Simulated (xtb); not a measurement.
**C₃H₈Ge₂: geometry relaxation (part 1 of 4)**

System: C₃H₈Ge₂, SMILES CC#[C][GeH2][GeH3].
Method: GFN2-xTB (xtb 6.7.1).

The geometry comes from this level: GFN2-xTB.

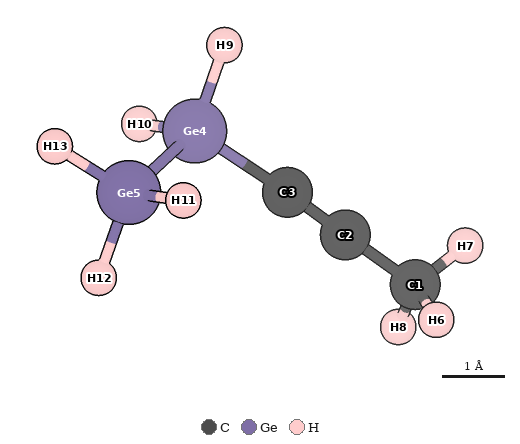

Figure 1. The structure as given in the input (ball-and-stick view, seen at a tilt; atoms are numbered from 1 in the order of the input). Sticks mark near contacts.

### The input (start.xyz)
```
13
start
C     -2.30126000    -0.33501000     2.07246000
C     -1.15783000     0.09901000     1.30052000
C     -0.20285000     0.48267000     0.67066000
Ge     1.28244000     0.97557000    -0.39472000
Ge     1.60477000    -0.54165000    -2.19411000
H     -2.96554000    -0.93256000     1.44822000
H     -2.84893000     0.52939000     2.44706000
H     -1.97099000    -0.93875000     2.91763000
H      1.03498000     2.38937000    -0.85803000
H      2.47312000     1.05059000     0.52769000
H      0.42534000    -0.63148000    -3.11606000
H      1.85713000    -1.95035000    -1.74698000
H      2.76960000    -0.19680000    -3.07435000
```

### File detailed.inp
```
$chrg 0
$spin 0
$end
```

Run on 1 thread of Intel Xeon @ 2.70GHz, 189 GiB of memory available, shared host.

Launched with:
```bash
xtb start.xyz --input detailed.inp --gfn 2 -o vtight > xtb.out 2> xtb.err
```

### Output
```
* xtb version 6.7.1
   ID    Z sym.   atoms
    1    6 C      1-3
    2   32 Ge     4, 5
    3    1 H      6-13

           -------------------------------------------------
          |                Calculation Setup                |
           -------------------------------------------------

          program call               : xtb start.xyz --input detailed.inp --gfn 2 -o vtight
          coordinate file            : start.xyz
          omp threads                :                     1

           -------------------------------------------------
          |                 G F N 2 - x T B                 |
           -------------------------------------------------

      * Hamiltonian:
        H0-scaling (s, p, d)           1.850000    2.230000    2.230000
        zeta-weighting                 0.500000
      * Dispersion:
        s8                             2.700000
        a1                             0.520000
        a2                             5.000000
        s9                             5.000000
      * Repulsion:
        kExp                           1.500000    1.000000
        rExp                           1.000000
      * Coulomb:
        alpha                          2.000000
        third order                    shell-resolved
        anisotropic                    true
        a3                             3.000000
        a5                             4.000000
        cn-shift                       1.200000
        cn-exp                         4.000000
        max-rad                        5.000000

          ...................................................
          :                      SETUP                      :
          :.................................................:
          :  # basis functions                  40          :
          :  # atomic orbitals                  38          :
          :  # shells                           20          :
          :  # electrons                        28          :
          :  max. iterations                   250          :
          :  Hamiltonian                  GFN2-xTB          :
          :  restarted?                      false          :
          :  GBSA solvation                  false          :
          :  PC potential                    false          :
          :  electronic temp.          300.0000000     K    :
          :  accuracy                    1.0000000          :
          :  -> integral cutoff          0.2500000E+02      :
          :  -> integral neglect         0.1000000E-07      :
          :  -> SCF convergence          0.1000000E-05 Eh   :
          :  -> wf. convergence          0.1000000E-03 e    :
          :  Broyden damping             0.4000000          :
          :  net charge                          0          :
          :  unpaired electrons                  0          :
          ...................................................

 iter      E             dE          RMSdq      gap      omega  full diag
   1    -14.4185064 -0.144185E+02  0.697E+00    4.58       0.0  T
   2    -14.3643420  0.541644E-01  0.572E+00    5.62       1.0  T
   3    -14.4632732 -0.989312E-01  0.390E+00    5.45       1.0  T
   4    -14.5077688 -0.444956E-01  0.144E+00    5.53       1.0  T
   5    -14.5073877  0.381113E-03  0.664E-01    5.44       1.0  T
   6    -14.5093028 -0.191513E-02  0.204E-01    5.49       1.0  T
   7    -14.5095915 -0.288626E-03  0.888E-02    5.49       1.0  T
   8    -14.5096020 -0.105828E-04  0.194E-02    5.49       1.4  T
   9    -14.5096026 -0.560933E-06  0.111E-02    5.49       2.5  T
  10    -14.5096027 -0.122645E-06  0.254E-03    5.49      10.9  T
  11    -14.5096027 -0.999696E-08  0.122E-03    5.49      22.7  T
  12    -14.5096027 -0.394416E-08  0.191E-04    5.49     145.5  T
  13    -14.5096027 -0.137783E-09  0.342E-05    5.49     811.8  T

   *** convergence criteria satisfied after 13 iterations ***

         #    Occupation            Energy/Eh            Energy/eV
      -------------------------------------------------------------
         1        2.0000           -0.6291370             -17.1197
       ...           ...                  ...                  ...
         8        2.0000           -0.4439864             -12.0815
         9        2.0000           -0.4425504             -12.0424
        10        2.0000           -0.4341283             -11.8132
        11        2.0000           -0.4327011             -11.7744
        12        2.0000           -0.4165264             -11.3343
        13        2.0000           -0.4036241             -10.9832
        14        2.0000           -0.3927493             -10.6873 (HOMO)
        15                         -0.1908771              -5.1940 (LUMO)
        16                         -0.1891726              -5.1476
        17                         -0.1556873              -4.2365
        18                         -0.1461164              -3.9760
        19                         -0.1050908              -2.8597
       ...                                ...                  ...
        38                          1.5028720              40.8952
      -------------------------------------------------------------
                  HL-Gap            0.2018722 Eh            5.4932 eV
             Fermi-level           -0.2918132 Eh           -7.9406 eV

 SCC (total)                   0 d,  0 h,  0 min,  0.019 sec
 SCC setup                      ...        0 min,  0.000 sec (  1.038%)
 Dispersion                     ...        0 min,  0.000 sec (  0.720%)
 classical contributions        ...        0 min,  0.000 sec (  1.307%)
 integral evaluation            ...        0 min,  0.003 sec ( 14.825%)
 iterations                     ...        0 min,  0.010 sec ( 52.461%)
 molecular gradient             ...        0 min,  0.005 sec ( 28.605%)
 printout                       ...        0 min,  0.000 sec (  0.915%)

         :::::::::::::::::::::::::::::::::::::::::::::::::::::
         ::                     SUMMARY                     ::
         :::::::::::::::::::::::::::::::::::::::::::::::::::::
         :: total energy             -14.282059453093 Eh    ::
         :: gradient norm              0.000835103147 Eh/a0 ::
         :: HOMO-LUMO gap              5.493221518442 eV    ::
         ::.................................................::
         :: SCC energy               -14.509596288219 Eh    ::
         :: -> isotropic ES           -0.001450858929 Eh    ::
         :: -> anisotropic ES          0.001534568917 Eh    ::
         :: -> anisotropic XC          0.008848604272 Eh    ::
         :: -> dispersion             -0.007651600811 Eh    ::
         :: repulsion energy           0.227536835127 Eh    ::
         :: add. restraining           0.000000000000 Eh    ::
         :: total charge              -0.000000000000 e     ::
         :::::::::::::::::::::::::::::::::::::::::::::::::::::

      -----------------------------------------------------------
     |                   =====================                   |
     |                        A N C O P T                        |
     |                   =====================                   |
     |               Approximate Normal Coordinate               |
     |                Rational Function Optimizer                |
      -----------------------------------------------------------
      -----------------------------------------------------------
     |                   =====================                   |
     |                        A N C O P T                        |
     |                   =====================                   |
     |               Approximate Normal Coordinate               |
     |                Rational Function Optimizer                |
      -----------------------------------------------------------

          ...................................................
          :                      SETUP                      :
          :.................................................:
          :   optimization level         verytight          :
          :   max. optcycles                   260          :
          :   ANC micro-cycles                  20          :
          :   degrees of freedom                33          :
          :.................................................:
          :   RF solver                   davidson          :
          :   write xtbopt.log                true          :
          :   linear?                        false          :
          :   energy convergence         0.1000000E-06 Eh   :
          :   grad. convergence          0.2000000E-03 Eh/α :
          :   maxmium RF displ.          1.0000000          :
          :   Hlow (freq-cutoff)         0.1000000E-01      :
          :   Hmax (freq-cutoff)         5.0000000          :
          :   S6 in model hess.         20.0000000          :
          ...................................................

generating ANC from exact Hessian ...
Using Lindh-Hessian (1995)
 Shifting diagonal of input Hessian by    1.0342612008229701E-002
 Lowest  eigenvalues of input Hessian
    0.010000    0.000000    0.000000    0.000000    0.000000    0.000000
    0.000000    0.010568    0.010604    0.011155    0.011846    0.012158
    0.012819    0.014165    0.015458    0.020030    0.023824    0.025684
 Highest eigenvalues
    0.492831    0.532365    1.066168    1.112148    1.172727    2.396034

........................................................................
.............................. CYCLE    1 ..............................
........................................................................

 iter      E             dE          RMSdq      gap      omega  full diag
   1    -14.5096027 -0.145096E+02  0.505E-06    5.49       0.0  T
   2    -14.5096027  0.284217E-13  0.291E-06    5.49    9528.0  T
   3    -14.5096027  0.213163E-13  0.331E-06    5.49    8387.5  T
     SCC iter.                  ...        0 min,  0.004 sec
     gradient                   ...        0 min,  0.006 sec
 * total energy  :   -14.2820595 Eh     change       -0.9592327E-12 Eh
   gradient norm :     0.0008345 Eh/α   predicted     0.0000000E+00 (-100.00%)
   displ. norm   :     0.0195378 α      lambda       -0.3846054E-05
   maximum displ.:     0.0085740 α      in ANC's #2, #8, #12, ...

........................................................................
.............................. CYCLE    2 ..............................
........................................................................

 iter      E             dE          RMSdq      gap      omega  full diag
   1    -14.5098911 -0.145099E+02  0.636E-02    5.50       0.0  T
   2    -14.5098906  0.447808E-06  0.353E-02    5.50       1.0  T
   3    -14.5098854  0.524558E-05  0.439E-02    5.50       1.0  T
   4    -14.5098914 -0.598543E-05  0.685E-03    5.50       4.0  T
   5    -14.5098915 -0.104748E-06  0.407E-03    5.50       6.8  T
   6    -14.5098915 -0.354530E-07  0.112E-03    5.50      24.8  T
   7    -14.5098915 -0.987641E-08  0.389E-04    5.50      71.3  T
   8    -14.5098915 -0.606946E-10  0.200E-04    5.50     138.7  T
     SCC iter.                  ...        0 min,  0.006 sec
     gradient                   ...        0 min,  0.005 sec
 * total energy  :   -14.2820594 Eh     change        0.6566779E-07 Eh
   gradient norm :     0.0007967 Eh/α   predicted    -0.1921915E-05 (*******%)
   displ. norm   :     0.0133343 α      lambda       -0.3477192E-05
   maximum displ.:     0.0088375 α      in ANC's #2, #8, #14, ...

........................................................................
.............................. CYCLE    3 ..............................
........................................................................

 iter      E             dE          RMSdq      gap      omega  full diag
   1    -14.5099370 -0.145099E+02  0.333E-02    5.50       0.0  T
   2    -14.5099370  0.584388E-07  0.193E-02    5.50       1.4  T
   3    -14.5099355  0.148423E-05  0.210E-02    5.50       1.3  T
   4    -14.5099371 -0.162505E-05  0.263E-03    5.50      10.5  T
   5    -14.5099371 -0.157137E-07  0.157E-03    5.50      17.7  T
   6    -14.5099371  0.126741E-08  0.746E-04    5.50      37.2  T
   7    -14.5099371 -0.636144E-08  0.173E-04    5.50     160.0  T
     SCC iter.                  ...        0 min,  0.006 sec
     gradient                   ...        0 min,  0.005 sec
 * total energy  :   -14.2820624 Eh     change       -0.3041214E-05 Eh
   gradient norm :     0.0005856 Eh/α   predicted    -0.1739395E-05 ( -42.81%)
   displ. norm   :     0.0200203 α      lambda       -0.2216377E-05
   maximum displ.:     0.0135547 α      in ANC's #2, #3, #12, ...

........................................................................
.............................. CYCLE    4 ..............................
........................................................................

 iter      E             dE          RMSdq      gap      omega  full diag
   1    -14.5097581 -0.145098E+02  0.446E-02    5.49       0.0  T
   2    -14.5097579  0.137876E-06  0.248E-02    5.50       1.1  T
   3    -14.5097557  0.219949E-05  0.284E-02    5.49       1.0  T
   4    -14.5097581 -0.240232E-05  0.465E-03    5.50       6.0  T
   5    -14.5097582 -0.551508E-07  0.244E-03    5.50      11.3  T
   6    -14.5097582 -0.202288E-07  0.673E-04    5.50      41.2  T
   7    -14.5097582 -0.544107E-09  0.385E-04    5.50      72.1  T
     SCC iter.                  ...        0 min,  0.006 sec
     gradient                   ...        0 min,  0.006 sec
 * total energy  :   -14.2820638 Eh     change       -0.1405748E-05 Eh
   gradient norm :     0.0004812 Eh/α   predicted    -0.1108974E-05 ( -21.11%)
   displ. norm   :     0.0216217 α      lambda       -0.1818701E-05
   maximum displ.:     0.0170242 α      in ANC's #2, #3, #10, ...

........................................................................
.............................. CYCLE    5 ..............................
........................................................................

 iter      E             dE          RMSdq      gap      omega  full diag
   1    -14.5097085 -0.145097E+02  0.247E-02    5.49       0.0  T
   2    -14.5097085  0.196522E-07  0.136E-02    5.49       2.0  T
   3    -14.5097079  0.540695E-06  0.138E-02    5.50       2.0  T
   4    -14.5097085 -0.573095E-06  0.249E-03    5.49      11.2  T
   5    -14.5097085 -0.207617E-07  0.102E-03    5.49      27.1  T
   6    -14.5097085 -0.201849E-08  0.338E-04    5.49      82.1  T
   7    -14.5097085 -0.898481E-09  0.664E-05    5.49     417.8  T
     SCC iter.                  ...        0 min,  0.005 sec
     gradient                   ...        0 min,  0.006 sec
 * total energy  :   -14.2820661 Eh     change       -0.2242828E-05 Eh
   gradient norm :     0.0005117 Eh/α   predicted    -0.9102487E-06 ( -59.42%)
   displ. norm   :     0.0482639 α      lambda       -0.3044927E-05
   maximum displ.:     0.0365635 α      in ANC's #2, #3, #6, ...

........................................................................
.............................. CYCLE    6 ..............................
........................................................................
```

The xtb run behind this (13 atoms in its input) needed 0.3 s on one thread of Intel Xeon at 2.7 GHz. The machine was shared with other jobs.
